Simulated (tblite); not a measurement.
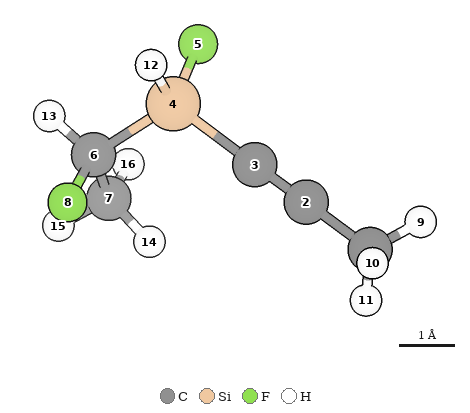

Fig. 1: The input geometry (ball-and-stick view, seen at a tilt; atoms are numbered from 1 in the order of the input).

## Geometry relaxation of C5H8F2Si (part 1 of 2)

The run: geometry relaxation of C5H8F2Si. Method and program: GFN2-xTB geometry optimisation, gas phase (tblite 0.8.0).

It belongs to a series of runs on one base structure; here: H on C replaced by F.

**The input**
```
{"job": {"kind": "relax", "xc": "GFN2-xTB", "basis": "xTB"}, "charge": 0, "multiplicity": 1}
C      3.402900    -0.611600     0.442400
C      2.104000     0.043500     0.169300
C      1.063300     0.568300    -0.035400
Si    -0.595300     1.410100    -0.390600
F     -0.738400     1.549500    -1.970700
C     -2.067800     0.423600     0.227700
C     -2.168500    -1.005900    -0.271000
F     -2.020100     0.386800     1.602300
H      4.070400    -0.508700    -0.413500
H      3.879600    -0.162100     1.317800
H      3.255300    -1.677900     0.640100
H     -0.603400     2.771600     0.195400
H     -2.983700     0.962100    -0.028800
H     -1.306100    -1.607700     0.054700
H     -3.064800    -1.476500     0.154800
H     -2.235000    -1.056100    -1.347000
```

The first line tells a small driver script what to run in tblite; the rest is the geometry in Å.

Run on 1 CPU thread, shared host.

Command:
```bash
OMP_NUM_THREADS=1 python <driver script> task.json out
```

**The program's output**
```
step      E/eV     max force
  0    -706.65310    3.643
  1    -706.48795    7.283
  2    -706.77699    0.915
  3    -706.78952    0.377
  4    -706.79559    0.350
  5    -706.79938    0.124
  6    -706.80105    0.140
  7    -706.80291    0.126
  8    -706.80394    0.108
  9    -706.80478    0.066
 10    -706.80550    0.062
 11    -706.80632    0.068
 12    -706.80706    0.057
 13    -706.80762    0.064
 14    -706.80804    0.056
 15    -706.80846    0.052
 16    -706.80893    0.057
 17    -706.80937    0.049
 18    -706.80976    0.055
 19    -706.81017    0.057
 20    -706.81067    0.053
 21    -706.81121    0.053
 22    -706.81168    0.045
 23    -706.81199    0.040
 24    -706.81218    0.035
 25    -706.81231    0.022
 26    -706.81240    0.020
 27    -706.81249    0.024
 28    -706.81261    0.028
 29    -706.81274    0.029
 30    -706.81285    0.024
 31    -706.81293    0.025
 32    -706.81300    0.028
 33    -706.81309    0.030
 34    -706.81321    0.029
 35    -706.81333    0.028
 36    -706.81346    0.039
 37    -706.81365    0.047
 38    -706.81391    0.044
 39    -706.81422    0.043
 40    -706.81448    0.035
 41    -706.81467    0.040
 42    -706.81487    0.040
 43    -706.81516    0.047
 44    -706.81552    0.048
 45    -706.81583    0.045
 46    -706.81607    0.041
 47    -706.81626    0.035
 48    -706.81643    0.028
 49    -706.81656    0.024
 50    -706.81662    0.023
 51    -706.81667    0.019
 52    -706.81673    0.018
 53    -706.81680    0.019
 54    -706.81686    0.016
 55    -706.81689    0.018
 56    -706.81693    0.017
 57    -706.81699    0.018
 58    -706.81706    0.020
 59    -706.81713    0.018
 60    -706.81717    0.022
 61    -706.81720    0.023
 62    -706.81725    0.021
 63    -706.81733    0.023
 64    -706.81743    0.025
 65    -706.81752    0.021
 66    -706.81759    0.022
 67    -706.81764    0.020
 68    -706.81769    0.017
 69    -706.81773    0.014
 70    -706.81776    0.017
 71    -706.81779    0.017
 72    -706.81784    0.019
 73    -706.81791    0.018
 74    -706.81797    0.015
 75    -706.81801    0.009
```

**Trajectory as extended XYZ (Å, eV, eV/Å), 14 of the 76 frames kept, from step=0 to step=75**
```
16
Properties=species:S:1:pos:R:3:forces:R:3 step=0 energy=-706.65310
C     3.4029   -0.6116    0.4424   -0.7310   0.2750  -0.0670
C     2.1040    0.0435    0.1693    3.1910  -1.6180   0.6840
C     1.0633    0.5683   -0.0354   -3.1550   1.4910  -0.6870
Si   -0.5953    1.4101   -0.3906    1.9220   0.3850   0.8990
F    -0.7384    1.5495   -1.9707   -0.1370   0.0530  -0.6550
C    -2.0678    0.4236    0.2277   -0.2070  -0.4360  -0.3700
C    -2.1685   -1.0059   -0.2710   -0.0870  -0.6660   0.4070
F    -2.0201    0.3868    1.6023   -0.1090   0.0590   0.6050
H     4.0704   -0.5087   -0.4135   -0.1230   0.0690   0.0060
H     3.8796   -0.1621    1.3178   -0.1570   0.0180  -0.1320
H     3.2553   -1.6779    0.6401   -0.0890   0.1880  -0.0460
H    -0.6034    2.7716    0.1954   -0.0240  -0.3930  -0.2590
H    -2.9837    0.9621   -0.0288   -0.2720   0.0210   0.0590
H    -1.3061   -1.6077    0.0547   -0.2030   0.3440  -0.0990
H    -3.0648   -1.4765    0.1548    0.1660   0.0800  -0.1210
H    -2.2350   -1.0561   -1.3470    0.0150   0.1320  -0.2220
16
Properties=species:S:1:pos:R:3:forces:R:3 step=6 energy=-706.80105
C     3.3871   -0.6068    0.4406    0.0580  -0.0370   0.0200
C     2.1221    0.0331    0.1774   -0.0410   0.0080  -0.0030
C     1.0604    0.5632   -0.0432    0.0280  -0.0350  -0.0370
Si   -0.5305    1.4195   -0.3738   -0.1230  -0.0410   0.0530
F    -0.7405    1.5518   -1.9736    0.0260   0.0080   0.0140
C    -2.0619    0.4138    0.2219    0.0010  -0.0160   0.0410
C    -2.1740   -1.0230   -0.2664    0.0260   0.0290   0.0230
F    -2.0336    0.3914    1.6202   -0.0330   0.0090   0.0000
H     4.0541   -0.5006   -0.4133   -0.0270   0.0390  -0.0650
H     3.8637   -0.1566    1.3098   -0.0250   0.0550   0.0440
H     3.2426   -1.6677    0.6369   -0.0610  -0.0450   0.0030
H    -0.6011    2.7628    0.1799    0.0520   0.0250  -0.0580
H    -2.9893    0.9540   -0.0227    0.0710  -0.0220  -0.0060
H    -1.3053   -1.5946    0.0536    0.0060   0.0030  -0.0110
H    -3.0681   -1.4855    0.1516    0.0380  -0.0190  -0.0400
H    -2.2333   -1.0460   -1.3514    0.0050   0.0400   0.0220
16
Properties=species:S:1:pos:R:3:forces:R:3 step=12 energy=-706.80706
C     3.3836   -0.6077    0.4419   -0.0140   0.0000  -0.0050
C     2.1161    0.0287    0.1784    0.0370  -0.0320   0.0090
C     1.0560    0.5529   -0.0570   -0.0480  -0.0040   0.0120
Si   -0.5358    1.4134   -0.3634    0.0000   0.0140  -0.0200
F    -0.7346    1.5518   -1.9641   -0.0270  -0.0210  -0.0100
C    -2.0616    0.4086    0.2377    0.0240   0.0520   0.0000
C    -2.1648   -1.0232   -0.2625    0.0060   0.0270   0.0160
F    -2.0494    0.3922    1.6354   -0.0380  -0.0130  -0.0350
H     4.0402   -0.4921   -0.4215   -0.0130  -0.0160   0.0430
H     3.8529   -0.1479    1.3130   -0.0170  -0.0300  -0.0410
H     3.2305   -1.6700    0.6366    0.0280   0.0380  -0.0030
H    -0.5806    2.7697    0.1563    0.0170   0.0310   0.0040
H    -2.9796    0.9523   -0.0272   -0.0060  -0.0290   0.0400
H    -1.2956   -1.5968    0.0498    0.0210   0.0000  -0.0110
H    -3.0581   -1.4962    0.1410   -0.0070  -0.0330   0.0160
H    -2.2267   -1.0266   -1.3469    0.0380   0.0160  -0.0150
16
Properties=species:S:1:pos:R:3:forces:R:3 step=17 energy=-706.80937
C     3.3767   -0.6083    0.4406    0.0050  -0.0110   0.0010
C     2.1077    0.0232    0.1776   -0.0170  -0.0040  -0.0040
C     1.0444    0.5426   -0.0570    0.0130  -0.0040   0.0200
Si   -0.5389    1.4192   -0.3630    0.0100   0.0020   0.0050
F    -0.7427    1.5436   -1.9647   -0.0310  -0.0140   0.0100
C    -2.0608    0.4122    0.2451   -0.0320  -0.0180   0.0040
C    -2.1560   -1.0192   -0.2603    0.0180  -0.0120  -0.0270
F    -2.0661    0.3896    1.6402    0.0330   0.0110   0.0350
H     4.0351   -0.4928   -0.4190    0.0060   0.0040  -0.0270
H     3.8466   -0.1497    1.3093   -0.0050   0.0220   0.0220
H     3.2335   -1.6694    0.6375   -0.0130  -0.0350   0.0020
H    -0.5634    2.7822    0.1447   -0.0010  -0.0080  -0.0080
H    -2.9817    0.9476   -0.0201   -0.0390   0.0120  -0.0170
H    -1.2850   -1.5950    0.0442    0.0290   0.0340   0.0170
H    -3.0466   -1.5054    0.1378    0.0250   0.0280  -0.0150
H    -2.2105   -1.0114   -1.3452   -0.0010  -0.0080  -0.0180
16
Properties=species:S:1:pos:R:3:forces:R:3 step=23 energy=-706.81199
C     3.3701   -0.6151    0.4398   -0.0170   0.0040  -0.0020
C     2.0970    0.0095    0.1769   -0.0290   0.0110   0.0000
C     1.0326    0.5317   -0.0465    0.0000   0.0150  -0.0110
Si   -0.5441    1.4220   -0.3586   -0.0100  -0.0050   0.0070
F    -0.7711    1.5248   -1.9593    0.0030  -0.0040   0.0090
C    -2.0688    0.4193    0.2530    0.0140  -0.0080  -0.0180
C    -2.1364   -1.0105   -0.2652   -0.0060   0.0110   0.0130
F    -2.0713    0.3898    1.6492    0.0040  -0.0030  -0.0280
H     4.0271   -0.4943   -0.4212   -0.0050  -0.0060  -0.0010
H     3.8332   -0.1467    1.3080    0.0050  -0.0140   0.0030
H     3.2337   -1.6776    0.6381    0.0010  -0.0020   0.0020
H    -0.5445    2.7932    0.1276   -0.0120  -0.0210  -0.0040
H    -2.9988    0.9415   -0.0132    0.0290   0.0050   0.0140
H    -1.2565   -1.5716    0.0442   -0.0100   0.0330  -0.0080
H    -3.0223   -1.5088    0.1264    0.0160  -0.0190  -0.0110
H    -2.1876   -0.9982   -1.3515    0.0170   0.0020   0.0360
16
Properties=species:S:1:pos:R:3:forces:R:3 step=29 energy=-706.81274
C     3.3638   -0.6175    0.4397    0.0000  -0.0060   0.0040
C     2.0897    0.0067    0.1784    0.0270  -0.0070   0.0060
C     1.0286    0.5339   -0.0479    0.0030   0.0040  -0.0040
Si   -0.5478    1.4225   -0.3586   -0.0030  -0.0050  -0.0080
F    -0.7790    1.5177   -1.9585    0.0030   0.0040  -0.0150
C    -2.0694    0.4201    0.2545    0.0040   0.0260   0.0120
C    -2.1304   -1.0077   -0.2648    0.0150   0.0110   0.0050
F    -2.0701    0.3891    1.6501    0.0010  -0.0030   0.0000
H     4.0200   -0.4962   -0.4226   -0.0200  -0.0040   0.0150
H     3.8290   -0.1503    1.3081   -0.0090  -0.0120  -0.0150
H     3.2311   -1.6810    0.6387   -0.0120   0.0150  -0.0060
H    -0.5449    2.7932    0.1229   -0.0160   0.0150   0.0080
H    -2.9976    0.9450   -0.0091   -0.0060  -0.0060   0.0040
H    -1.2444   -1.5563    0.0453    0.0110  -0.0210   0.0080
H    -3.0114   -1.5175    0.1214    0.0040  -0.0060   0.0000
H    -2.1747   -0.9926   -1.3500   -0.0020  -0.0050  -0.0140
16
Properties=species:S:1:pos:R:3:forces:R:3 step=35 energy=-706.81333
C     3.3568   -0.6218    0.4411   -0.0050   0.0010  -0.0050
C     2.0862    0.0081    0.1809   -0.0130   0.0090  -0.0040
C     1.0288    0.5399   -0.0523   -0.0070   0.0090   0.0020
Si   -0.5491    1.4264   -0.3634   -0.0050   0.0120   0.0070
F    -0.7808    1.5158   -1.9641    0.0050   0.0080   0.0120
C    -2.0674    0.4236    0.2568    0.0020  -0.0230  -0.0050
C    -2.1199   -1.0045   -0.2638   -0.0040  -0.0230  -0.0050
F    -2.0660    0.3892    1.6520    0.0130   0.0100   0.0040
H     4.0097   -0.5007   -0.4226    0.0120  -0.0090  -0.0060
H     3.8259   -0.1576    1.3080   -0.0010  -0.0050   0.0080
H     3.2195   -1.6844    0.6374   -0.0100  -0.0060   0.0020
H    -0.5583    2.7962    0.1232    0.0000   0.0060  -0.0110
H    -2.9985    0.9454   -0.0034    0.0020  -0.0180  -0.0050
H    -1.2333   -1.5518    0.0490    0.0150   0.0080  -0.0050
H    -2.9974   -1.5232    0.1179   -0.0180   0.0120   0.0180
H    -2.1639   -0.9916   -1.3493    0.0160   0.0070  -0.0070
16
Properties=species:S:1:pos:R:3:forces:R:3 step=40 energy=-706.81448
C     3.3363   -0.6315    0.4411    0.0000  -0.0050  -0.0040
C     2.0728    0.0150    0.1828    0.0230  -0.0020  -0.0090
C     1.0232    0.5581   -0.0594    0.0050   0.0100   0.0300
Si   -0.5569    1.4413   -0.3670   -0.0010   0.0010   0.0000
F    -0.7834    1.5177   -1.9684   -0.0100   0.0170  -0.0110
C    -2.0601    0.4226    0.2608    0.0020   0.0150   0.0060
C    -2.0928   -1.0049   -0.2616   -0.0050   0.0120   0.0130
F    -2.0504    0.3941    1.6566    0.0140  -0.0220  -0.0060
H     3.9906   -0.5181   -0.4234   -0.0050  -0.0080   0.0110
H     3.8148   -0.1782    1.3095   -0.0230  -0.0040  -0.0130
H     3.1840   -1.6933    0.6348   -0.0090   0.0130  -0.0020
H    -0.5861    2.8117    0.1124    0.0140   0.0290  -0.0020
H    -3.0019    0.9274    0.0071    0.0070   0.0000  -0.0220
H    -1.1994   -1.5403    0.0529   -0.0130  -0.0040   0.0040
H    -2.9693   -1.5273    0.1172    0.0080  -0.0340  -0.0060
H    -2.1291   -0.9854   -1.3478   -0.0070  -0.0160   0.0110
```

The GFN2-xTB geometry optimisation behind this (16 atoms in its input) needed 0.79 s of wall time on one thread of Arm Neoverse N1, with a peak memory of 0.18 GiB. The machine was shared with other jobs.
